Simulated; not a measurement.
## P₂ (charge −1): single-point calculation

P₂ (diphosphorus), charge −1, multiplicity 2, computed with SVWN5/def2-TZVPP, UKS.

The geometry was optimised with PBE0/def2-SVP.

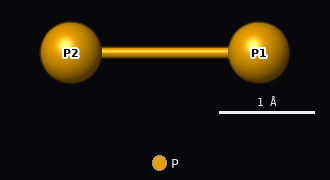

*The structure (ball-and-stick view, seen on its broad side; atoms are numbered from 1 in the order of the input).*

Bond lengths as drawn: P–P 1.98 Å.

Input:
```yaml
crystal:
  periodic: [false, false, false]
  atoms:
    - {symbol: P, position_ang: [0.000000, -0.000000, -0.042344]}
    - {symbol: P, position_ang: [-0.000000, 0.000000, 1.935744]}
basis:
  gaussian: {orbitals: def2-TZVPP}
total_charge: -1
magnetization: {spin_polarized: true, initial_magnetization: 1}
hamiltonian: {xc: {name: SVWN5}}
```

Machine: 1 thread of Arm Neoverse V2, 24 GiB of memory available, shared host.

Command:
```bash
dft run molecule.yaml --threads 1 --pin off --max-ram 3480MiB --events-out events.jsonl --progress --plain --runs-dir runs
```

Output:
```
Functional definition: SVWN5
  name "SVWN5"
  exchange = slater_x
  correlation = vwn5_c
574 factors; their error is unknown
mean field evaluation 1: about -18509.7970 eV, gradient 5.8e0 eV
mean field evaluation 2: about -18509.7606 eV, gradient 4.7e0 eV
mean field evaluation 4: about -18509.8315 eV, gradient 2.3e0 eV
mean field evaluation 8: about -18509.8160 eV, gradient 2.7e0 eV
mean field evaluation 16: about -18509.8446 eV, gradient 1.3e-5 eV
mean field -18509.84459926 eV, -680.2242425997 hartree, gradient 1.3e-5 eV, S^2 0.751231; 1 other end points of the search recorded, 0 dependent functions left out
reference -18509.84461848 eV, -680.2242433058 hartree; 16, 15 occupied and 68, 69 virtual orbitals, 574 factors
Total energy: -18509.84461848 eV, -680.2242433058 hartree
```

Results in brief:

- outcome: converged
- total energy: −680.224243 hartree
- basis functions: 84
- ⟨S²⟩: 0.751
- SCF solution under orbital rotations: stable
- wall time: 1.1 s
- peak memory: 0.11 GiB
